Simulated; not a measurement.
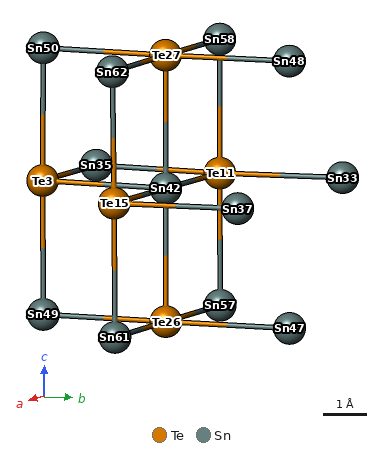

This is the input geometry for a relaxation of a defect cell of composition Te31Sn31. Style: ball-and-stick. Shown: the atoms within 5.0 Å of the atom that moves most (axes of the cell of the calculation (origin shifted)), slightly off an axis.

The atoms of the start lie slightly off their symmetric places, so part of the fall in energy undoes that.

The calculation used an electronic-structure code, DFT, PBEsol, PAW, plane waves.

(plane-wave cutoff 420 eV; k-point mesh 1 × 1 × 1; mesh shifted by (0.25, 0.25, 0.25); collinear spin; atoms relaxed in a fixed cell; force threshold 0.03 eV/Å; at most 80 steps)

```xyz
62
Lattice="12.5690 0.0000 0.0000 0.0000 12.5690 0.0000 0.0000 0.0000 12.5690" Properties=species:S:1:pos:R:3 pbc="T T T"
Te    3.1317    0.0085    0.0068
Te    3.1556    6.3046    0.0163
Te    3.1389    6.2735    6.2941
Te    9.4172   12.5427    0.0338
Te    9.4204    0.0301    6.2763
Te    9.4026    6.2906    0.0180
Te    9.4338    6.2810    6.3132
Te   12.5612    3.1534   12.5322
Te    0.0092    3.1410    6.2467
Te    0.0042    9.4294    0.0228
Te    0.0175    9.4360    6.2601
Te    6.2865    3.1468    0.0204
Te    6.2777    3.1419    6.2800
Te    6.3137    9.4062    0.0012
Te    6.2543    9.4338    6.2871
Te    0.0057    0.0115    3.1671
Te   12.5369    0.0191    9.4434
Te   12.5687    6.2992    3.1812
Te    0.0121    6.3258    9.3854
Te    6.2925    0.0130    3.1369
Te    6.2992    0.0102    9.4093
Te    6.2607    6.2767    3.1923
Te    6.2820    6.3000    9.4111
Te    3.1538    3.1571    3.1284
Te    3.1539    3.1522    9.4225
Te    3.1712    9.4218    3.1331
Te    3.1819    9.4181    9.4119
Te    9.4503    3.1860    3.1376
Te    9.4438    3.1485    9.4701
Te    9.4508    9.4229    3.0910
Te    9.4389    9.4877    9.4223
Sn    0.0177    0.0255    0.0111
Sn    0.0006   12.5571    6.3113
Sn    0.0206    6.2757    0.0149
Sn   12.5600    6.2824    6.2841
Sn    6.2947    0.0139    0.0103
Sn    6.2811    0.0212    6.3256
Sn    6.2568    6.2557   12.5517
Sn    3.1624    3.1162   12.5452
Sn    3.1732    3.1321    6.2921
Sn    3.1502    9.4389    0.0210
Sn    3.1247    9.4021    6.2675
Sn    9.4353    3.1472   12.5687
Sn    9.4183    3.1480    6.3002
Sn    9.4453    9.4259   12.5372
Sn    9.4147    9.4402    6.2914
Sn    3.1685    0.0010    3.1331
Sn    3.0950   12.5337    9.4210
Sn    3.1490    6.2967    3.1408
Sn    3.1513    6.2946    9.4234
Sn    9.3994    0.0074    3.1306
Sn    9.4337    0.0092    9.3970
Sn    9.4610    6.2974    3.1384
Sn    9.4041    6.2833    9.4233
Sn   12.5547    3.1486    3.1500
Sn    0.0081    3.1602    9.4354
Sn   12.5405    9.4272    3.1407
Sn   12.5626    9.4268    9.4147
Sn    6.2886    3.1375    3.1605
Sn    6.2768    3.1287    9.4620
Sn    6.2362    9.4478    3.1249
Sn    6.2887    9.4055    9.3909
```

Q: What does the optimiser find from here?

A: The energy falls by 0.359 eV per cell of the calculation in 4 geometry steps. The largest force component goes from 0.38 to 0.019 eV/Å. The largest moves, 0.20 Å, are those of Sn42 and Sn48. Sn42 goes along [0 −3 −1]. By element the largest moves are Sn 0.20 Å, Te 0.15 Å. The cell doesn't change. Some distances before and after: Te3–Sn42 3.129 → 3.027 Å, Te26–Sn61 3.065 → 3.163 Å, Te26–Sn47 3.148 → 3.074 Å, Te27–Sn42 3.145 → 3.218 Å. Among the angles between lasting bonds that change: Te11–Sn42–Te15 178.8° → 171.5°, Te26–Sn42–Te27 178.0° → 170.8°, Te3–Sn42–Te26 90.8° → 95.8°. The program noted that the starting moments weren't kept.

Step by step:

```json
{"step": "0", "E − E(0), meV/atom": "0.00", "largest force component, eV/Å": "0.3808"}
{"step": "1", "E − E(0), meV/atom": "-4.54", "largest force component, eV/Å": "0.1910"}
{"step": "2", "E − E(0), meV/atom": "-5.21", "largest force component, eV/Å": "0.1344"}
{"step": "3", "E − E(0), meV/atom": "-5.80", "largest force component, eV/Å": "0.0192"}
{"step": "4", "E − E(0), meV/atom": "-5.80", "largest force component, eV/Å": "0.0192"}
```

After the run, drawn alike:

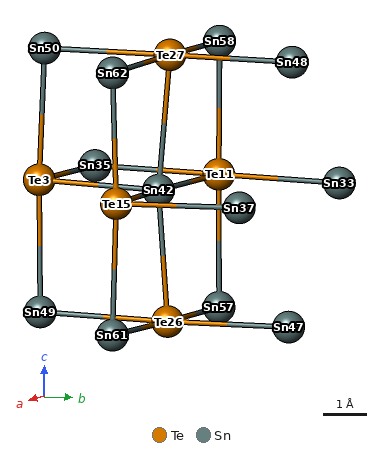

The run behind this (62 atoms in its input, 3 SCF iterations) took 7.6 s (wall time) on one NVIDIA GB200 GPU, with 8 threads of Arm Neoverse V2. The command was `dft run in.yaml --threads 8 --pin off --max-ram 118750MiB --runs-dir r --events-out ev --progress --plain --backend cuda --devices 0, --max-vram 170GiB`. The host was shared, and the program was a development build.
